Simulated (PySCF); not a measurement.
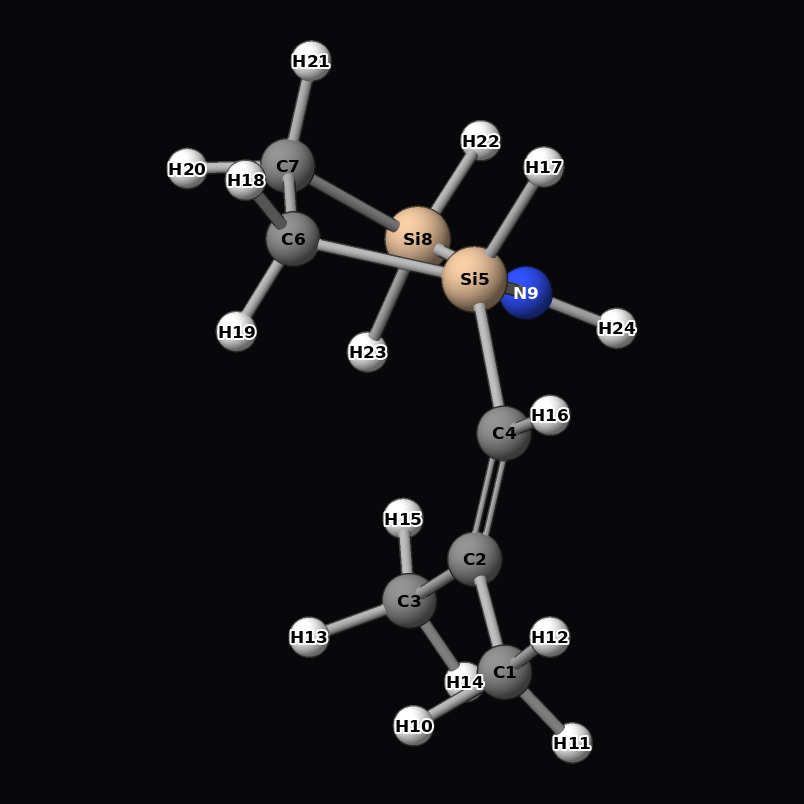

The questions are on isotropic NMR shieldings of the H atoms. The computed structure is the end point of a GFN2-xTB optimisation. No frequency run is at hand to confirm it as a minimum. Level of theory: GIAO PBE0/pcSseg-1 NMR shielding, non-relativistic, gas phase (PySCF 2.14.0).

List the isotropic NMR shieldings of the H atoms.

```tsv
atom	σ (ppm)
H10	29.73
H11	29.74
H12	29.82
H13	30.06
H14	30.13
H15	28.91
H16	26.15
H17	26.55
H18	30.49
H19	30.80
H20	30.48
H21	30.65
H22	26.74
H23	26.67
H24	32.08
```

The geometry is semi-empirical. Around Si such bond lengths and angles can be off by a tenth of an ångström or more and by several degrees, and values that hang on the shape move with them.

Timing: the PBE0/pcSseg-1 NMR shielding run behind this (24 atoms in its input) took 61 s of wall time on one thread of Arm Neoverse V2, with a peak memory of 1.1 GiB. The host was shared with other jobs, which can slow a run.
